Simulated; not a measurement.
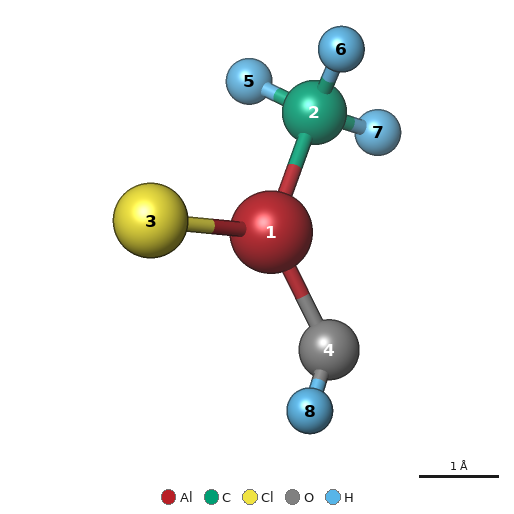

Atoms carry their numbers in the input. The computed structure is the end point of a PBE0-D4/def2-TZVP optimisation.

What are the angles C2–Al1–Cl3, C2–Al1–O4, Cl3–Al1–O4, Al1–C2–H5, Al1–C2–H7, H5–C2–H6, H5–C2–H7, Al1–O4–H8?

```json
{"angle": "C2–Al1–Cl3", "degrees": "121.2"}
{"angle": "C2–Al1–O4", "degrees": "120.8"}
{"angle": "Cl3–Al1–O4", "degrees": "118.0"}
{"angle": "Al1–C2–H5", "degrees": "110.8"}
{"angle": "Al1–C2–H7", "degrees": "111.4"}
{"angle": "H5–C2–H6", "degrees": "106.8"}
{"angle": "H5–C2–H7", "degrees": "108.4"}
{"angle": "Al1–O4–H8", "degrees": "123.2"}
```

The PBE0-D4/def2-TZVP relaxation behind this (8 atoms in its input) needed 21 s (wall time) on 8 threads of Arm Neoverse V1. The host was shared with other jobs. The program was a development build.
